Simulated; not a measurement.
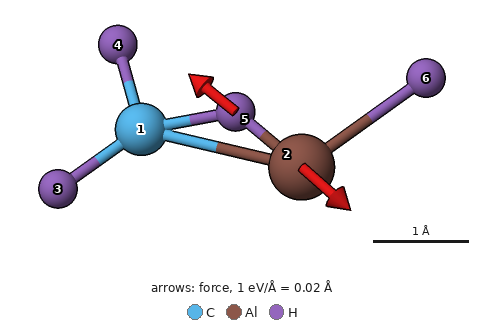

Starting geometry of CH₄Al (charge −1) with the computed forces as red arrows. The picture is a ball-and-stick view, seen at a tilt.

Computed with RKS PBE-D4/def2-SVPD. (force threshold 0.03 eV/Å; at most 250 steps)

### What follows when this structure is relaxed?

It isn't relaxed: the largest force vector, on Al2, is 36.92 eV/Å. The final displacements follow the starting forces only in part (cosine between the two patterns 0.57). The largest move after the best rigid fit is that of H5, 1.29 Å. Largest moves by element: H 1.29 Å, Al 0.69 Å, C 0.22 Å. Among the contacts that change: Al2–H5 0.949 → 2.674 Å, C1–Al2 1.837 → 2.079 Å, Al2–H6 1.631 → 1.715 Å, C1–H5 1.060 → 1.118 Å. Bonds break: Al2–H5 (0.95 → 2.67 Å). Bond angles that change, for instance: Al2–C1–H5 22.6° → 109.9°, H3–C1–H5 143.4° → 107.4°, C1–Al2–H6 124.0° → 94.0°. The energy falls by 997.3 kJ/mol in 10 accepted moves (11 points after the start). Largest force component: 33 eV/Å at the start, 0.029 eV/Å at the end. The line search rejected the trial step at point 9 of the run, counted from 0.

Cost: the run behind this (6 atoms in its input) took 20 s on 2 threads of Intel Xeon at 2.5 GHz. Launch command: `dft run in.yaml --threads 2 --pin off --events-out ev --progress --plain --max-ram 4352MiB`. The host was shared, so the time is rough. The program was a development build.
